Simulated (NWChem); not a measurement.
**Run report: PN (charge +1), single-point calculation (part 1 of 4)**

The run: single-point calculation of PN (phosphorous nitride), charge +1, multiplicity 2. Method and program: HF/aug-cc-pVTZ, UHF (NWChem 7.3.0).

The geometry is that of the parent species in another charge or spin state.

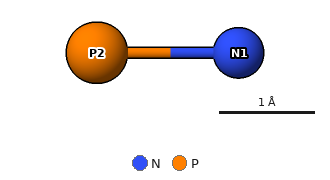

Fig. 1: The input geometry (ball-and-stick view, seen at a tilt; atoms are numbered from 1 in the order of the input). Bond lengths as drawn: N–P 1.49 Å.

**Results in brief**

```tsv
quantity	value
outcome	converged
total energy	−394.805558 hartree
basis functions	96
⟨S²⟩	1.475
hardware	1 thread of Intel Xeon (Granite Rapids), 16 GiB of memory available, shared host
wall time	59 s
peak memory	0.11 GiB
```

**Remarks**

⟨S²⟩ is 1.47 against 0.75 for a pure state: the solution is spin-contaminated.

**Input**
```
start np
title "NP"
memory 2200 mb
charge 1

geometry noautosym nocenter noautoz
   N     0.000000    0.000000    0.000000
   P     0.000000    0.000000    1.490866
end

basis spherical bse
   * library aug-cc-pVTZ
end

scf
   nopen 1
   uhf
   thresh 1e-08
   maxiter 80
end

task scf energy
```

Launch command:
```bash
nwchem np.nw > np.out
```

**Log**
```
Northwest Computational Chemistry Package (NWChem) 7.3.0
             --------------------------------------------------------

           Job information
           ---------------

    nwchem branch   = 7.3.0
    use scalapack   = T
    input           = np.nw
    prefix          = np.
    data base       = ./np.db
    status          = startup
    nproc           =        1

           Memory information
           ------------------

    heap     =     72089596 doubles =      550.0 Mbytes
    stack    =     72089601 doubles =      550.0 Mbytes
    global   =    144179200 doubles =     1100.0 Mbytes (distinct from heap & stack)
    total    =    288358397 doubles =     2200.0 Mbytes
    verify   = yes
    hardfail = no

           Directory information
           ---------------------

  0 permanent = .
  0 scratch   = .

                                NWChem Input Module
                                -------------------

                                        NP
                                        --

 Scaling coordinates for geometry "geometry" by  1.889725989
 (inverse scale =  0.529177249)

                             Geometry "geometry" -> ""
                             -------------------------

 Output coordinates in angstroms (scale by  1.889725989 to convert to a.u.)

  No.       Tag          Charge          X              Y              Z
 ---- ---------------- ---------- -------------- -------------- --------------
    1 N                    7.0000     0.00000000     0.00000000     0.00000000
    2 P                   15.0000     0.00000000     0.00000000     1.49086600

      Atomic Mass
      -----------

      N                 14.003070
      P                 30.973760

 Effective nuclear repulsion energy (a.u.)      37.2693529432

            Nuclear Dipole moment (a.u.)
            ----------------------------
        X                 Y               Z
 ---------------- ---------------- ----------------
     0.0000000000     0.0000000000    42.2599233854

            XYZ format geometry
            -------------------
     2
 geometry
 N                     0.00000000     0.00000000     0.00000000
 P                     0.00000000     0.00000000     1.49086600

 ==============================================================================
                                internuclear distances
 ------------------------------------------------------------------------------
       center one      |      center two      | atomic units |  angstroms
 ------------------------------------------------------------------------------
    2 P                |   1 N                |     2.81733  |     1.49087
 ------------------------------------------------------------------------------
                         number of included internuclear distances:          1
 ==============================================================================

 Summary of "ao basis" -> "" (spherical)
 ------------------------------------------------------------------------------
       Tag                 Description            Shells   Functions and Types
 ---------------- ------------------------------  ------  ---------------------
 *                        aug-cc-pVTZ                 on all atoms

                      Basis "ao basis" -> "ao basis" (spherical)
                      -----
  [basis functions not shown]

 Summary of "ao basis" -> "ao basis" (spherical)
 ------------------------------------------------------------------------------
       Tag                 Description            Shells   Functions and Types
 ---------------- ------------------------------  ------  ---------------------
 N                        aug-cc-pVTZ               14       46   5s4p3d2f
 P                        aug-cc-pVTZ               16       50   6s5p3d2f

                                 NWChem SCF Module
                                 -----------------

                                        NP

  ao basis        = "ao basis"
  functions       =    96
  atoms           =     2
  alpha electrons =    11
  beta  electrons =    10
  charge          =   1.00
  wavefunction    = UHF
  input vectors   = atomic
  output vectors  = ./np.movecs
  use symmetry    = F
  symmetry adapt  = F

 Summary of "ao basis" -> "ao basis" (spherical)
 ------------------------------------------------------------------------------
       Tag                 Description            Shells   Functions and Types
 ---------------- ------------------------------  ------  ---------------------
 N                        aug-cc-pVTZ               14       46   5s4p3d2f
 P                        aug-cc-pVTZ               16       50   6s5p3d2f

 Forming initial guess at       0.0s

      Superposition of Atomic Density Guess
      -------------------------------------

 Sum of atomic energies:        -394.96798419

 Renormalizing density from      22.00 to     21

      Non-variational initial energy
      ------------------------------

 Total energy =    -383.605243
 1-e energy   =    -590.831004
 2-e energy   =     169.956408
 HOMO         =      -0.791103
 LUMO         =      -0.476661

 Starting SCF solution at       0.7s

 ----------------------------------------------
         Quadratically convergent UHF

 Convergence threshold     :          1.000E-08
 Maximum no. of iterations :           80
 Integral*density screening:          1.000E-10
 ----------------------------------------------

              iter       energy          gnorm     gmax       time
             ----- ------------------- --------- --------- --------
                 1     -394.6517968538  1.32D+00  2.35D-01      1.8
                 2     -394.7451873743  4.78D-01  9.63D-02      4.0
  ga_iter_lsolve: convergence stagnant ... aborting solve

 Disabled NR: increased maxiter to  90

                 3     -394.7651851056  1.95D-01  1.07D-01     10.3
                 4     -394.7780905531  2.35D-01  5.05D-02     12.5
                 5     -394.7845845889  1.33D-01  2.51D-02     14.6
                 6     -394.7923789141  1.56D-01  3.82D-02     16.8
                 7     -394.7966746865  1.32D-01  4.13D-02     17.8
                 8     -394.8033675068  9.44D-02  2.63D-02     20.0
                 9     -394.8050709625  4.66D-02  8.21D-03     22.1
                10     -394.8054336978  2.16D-02  3.63D-03     24.3
                11     -394.8055169972  9.91D-03  2.88D-03     26.4
                12     -394.8055405147  6.09D-03  1.41D-03     27.5
                13     -394.8055535891  5.57D-03  1.09D-03     29.6
                14     -394.8055578076  1.68D-03  3.81D-04     31.8
                15     -394.8055582318  6.93D-04  1.78D-04     32.8
                16     -394.8055583035  2.44D-04  7.29D-05     33.9
                17     -394.8055583173  1.21D-04  2.38D-05     36.0
                18     -394.8055583196  5.15D-05  1.72D-05     37.1
                19     -394.8055583204  4.30D-05  8.57D-06     39.3
                20     -394.8055583206  1.41D-05  3.19D-06     40.3
                21     -394.8055583206  8.51D-06  2.11D-06     42.5
                22     -394.8055583206  6.17D-06  1.54D-06     44.6
                23     -394.8055583206  4.00D-06  8.72D-07     46.7
                24     -394.8055583206  1.05D-06  2.06D-07     48.9
                25     -394.8055583206  5.10D-07  1.47D-07     51.0
                26     -394.8055583206  2.08D-07  3.39D-08     53.2
                27     -394.8055583206  1.04D-07  2.22D-08     54.2
                28     -394.8055583206  4.60D-08  8.92D-09     55.3
                29     -394.8055583206  1.57D-08  3.79D-09     56.4
                30     -394.8055583206  1.16D-08  2.62D-09     57.5
                31     -394.8055583206  2.49D-09  6.74D-10     58.5

       Final UHF  results
       ------------------

         Total SCF energy =   -394.805558320644
      One electron energy =   -612.029318505903
      Two electron energy =    179.954407242091
 Nuclear repulsion energy =     37.269352943167

                       Sz =      0.5000
                 Sz(Sz+1) =      0.7500
                      S^2 =      1.4748

        Time for solution =     57.8s

          Final alpha eigenvalues
          -----------------------

              1
    1  -80.3398
    2  -16.0211
    3   -7.8763
    4   -5.7756
    5   -5.7578
    6   -5.7578
    7   -1.5786
    8   -1.0838
    9   -0.8982
   10   -0.8982
   11   -0.8395
   12   -0.2260
   13   -0.2260
   14   -0.1072
   15   -0.0869
   16   -0.0591
   17   -0.0591
   18   -0.0365
   19   -0.0035
   20   -0.0035
   21    0.0106

          Final beta eigenvalues
          ----------------------

              1
    1  -80.3471
    2  -15.9467
    3   -7.8853
    4   -5.7813
    5   -5.7813
    6   -5.7679
    7   -1.4010
    8   -0.9037
    9   -0.7396
   10   -0.7396
   11   -0.3012
   12   -0.2078
   13   -0.2078
   14   -0.1078
   15   -0.0848
   16   -0.0676
   17   -0.0676
   18   -0.0250
   19   -0.0140
   20   -0.0140
   21    0.0084

                    UHF Final Alpha Molecular Orbital Analysis
                    ------------------------------------------

 Vector    2  Occ=1.000000D+00  E=-1.602108D+01
              MO Center= -1.1D-17, -1.7D-17, -1.6D-05, r^2= 2.0D-02
   Bfn.  Coefficient  Atom+Function         Bfn.  Coefficient  Atom+Function
  ----- ------------  ---------------      ----- ------------  ---------------
     1      0.974938  1 N  s

 Vector    3  Occ=1.000000D+00  E=-7.876293D+00
              MO Center= -9.7D-18, -2.0D-17,  1.5D+00, r^2= 8.8D-02
   Bfn.  Coefficient  Atom+Function         Bfn.  Coefficient  Atom+Function
  ----- ------------  ---------------      ----- ------------  ---------------
    48      0.954087  2 P  s

 Vector    4  Occ=1.000000D+00  E=-5.775647D+00
              MO Center=  2.5D-17,  1.8D-17,  1.5D+00, r^2= 8.2D-02
   Bfn.  Coefficient  Atom+Function         Bfn.  Coefficient  Atom+Function
  ----- ------------  ---------------      ----- ------------  ---------------
    55      0.959534  2 P  pz

 Vector    5  Occ=1.000000D+00  E=-5.757847D+00
              MO Center=  1.1D-17, -2.4D-17,  1.5D+00, r^2= 8.2D-02
   Bfn.  Coefficient  Atom+Function         Bfn.  Coefficient  Atom+Function
  ----- ------------  ---------------      ----- ------------  ---------------
    54      0.776026  2 P  py                53     -0.561799  2 P  px

 Vector    6  Occ=1.000000D+00  E=-5.757847D+00
              MO Center= -7.2D-18, -8.6D-19,  1.5D+00, r^2= 8.2D-02
   Bfn.  Coefficient  Atom+Function         Bfn.  Coefficient  Atom+Function
  ----- ------------  ---------------      ----- ------------  ---------------
    53      0.776026  2 P  px                54      0.561799  2 P  py

 Vector    7  Occ=1.000000D+00  E=-1.578592D+00
              MO Center= -4.2D-16,  1.2D-16,  2.4D-01, r^2= 5.9D-01
   Bfn.  Coefficient  Atom+Function         Bfn.  Coefficient  Atom+Function
  ----- ------------  ---------------      ----- ------------  ---------------
     3      0.550279  1 N  s                  4      0.213508  1 N  s
    50      0.193589  2 P  s

 Vector    8  Occ=1.000000D+00  E=-1.083845D+00
              MO Center= -5.4D-18,  9.5D-17,  1.8D-01, r^2= 1.1D+00
   Bfn.  Coefficient  Atom+Function         Bfn.  Coefficient  Atom+Function
  ----- ------------  ---------------      ----- ------------  ---------------
    11      0.392714  1 N  pz                50      0.376014  2 P  s
     8      0.293791  1 N  pz                 3     -0.242831  1 N  s
     4     -0.230657  1 N  s

 Vector    9  Occ=1.000000D+00  E=-8.981627D-01
              MO Center=  4.0D-16, -1.7D-16,  1.4D-01, r^2= 7.9D-01
   Bfn.  Coefficient  Atom+Function         Bfn.  Coefficient  Atom+Function
  ----- ------------  ---------------      ----- ------------  ---------------
     9      0.467863  1 N  px                 6      0.340775  1 N  px
    12      0.278733  1 N  px

 Vector   10  Occ=1.000000D+00  E=-8.981627D-01
              MO Center= -1.5D-17, -7.2D-17,  1.4D-01, r^2= 7.9D-01
   Bfn.  Coefficient  Atom+Function         Bfn.  Coefficient  Atom+Function
  ----- ------------  ---------------      ----- ------------  ---------------
    10      0.467863  1 N  py                 7      0.340775  1 N  py
    13      0.278733  1 N  py

 Vector   11  Occ=1.000000D+00  E=-8.394800D-01
              MO Center= -4.1D-17,  5.7D-17,  1.7D+00, r^2= 1.4D+00
   Bfn.  Coefficient  Atom+Function         Bfn.  Coefficient  Atom+Function
  ----- ------------  ---------------      ----- ------------  ---------------
    50      0.462200  2 P  s                 61      0.390221  2 P  pz
    51      0.335956  2 P  s                 11     -0.222077  1 N  pz
     8     -0.167872  1 N  pz

 Vector   12  Occ=0.000000D+00  E=-2.259771D-01
              MO Center= -1.2D-16, -1.5D-15,  1.6D+00, r^2= 2.5D+00
   Bfn.  Coefficient  Atom+Function         Bfn.  Coefficient  Atom+Function
  ----- ------------  ---------------      ----- ------------  ---------------
    63      0.526352  2 P  py                60      0.459261  2 P  py
    13     -0.172934  1 N  py                10     -0.169354  1 N  py
    66      0.156104  2 P  py

 Vector   13  Occ=0.000000D+00  E=-2.259771D-01
              MO Center= -1.7D-15,  3.4D-16,  1.6D+00, r^2= 2.5D+00
   Bfn.  Coefficient  Atom+Function         Bfn.  Coefficient  Atom+Function
  ----- ------------  ---------------      ----- ------------  ---------------
    62      0.526352  2 P  px                59      0.459261  2 P  px
    12     -0.172934  1 N  px                 9     -0.169354  1 N  px
    65      0.156104  2 P  px

 Vector   14  Occ=0.000000D+00  E=-1.072417D-01
              MO Center=  6.3D-15,  2.2D-15,  3.2D-01, r^2= 8.8D+00
   Bfn.  Coefficient  Atom+Function         Bfn.  Coefficient  Atom+Function
  ----- ------------  ---------------      ----- ------------  ---------------
    52      2.565914  2 P  s                  5     -2.084511  1 N  s
    64     -1.008472  2 P  pz                67     -0.908030  2 P  pz
     4     -0.737854  1 N  s                 17     -0.547598  1 N  pz
    51      0.484810  2 P  s                 14     -0.280012  1 N  pz
    61     -0.166212  2 P  pz

 Vector   15  Occ=0.000000D+00  E=-8.694671D-02
              MO Center=  4.5D-14, -1.2D-14,  3.4D+00, r^2= 6.5D+00
   Bfn.  Coefficient  Atom+Function         Bfn.  Coefficient  Atom+Function
  ----- ------------  ---------------      ----- ------------  ---------------
    52      2.036665  2 P  s                  5     -1.068266  1 N  s
    67      0.637117  2 P  pz                17     -0.520668  1 N  pz
    64     -0.517504  2 P  pz                 4     -0.311038  1 N  s
    50     -0.199842  2 P  s                 51     -0.195454  2 P  s
```
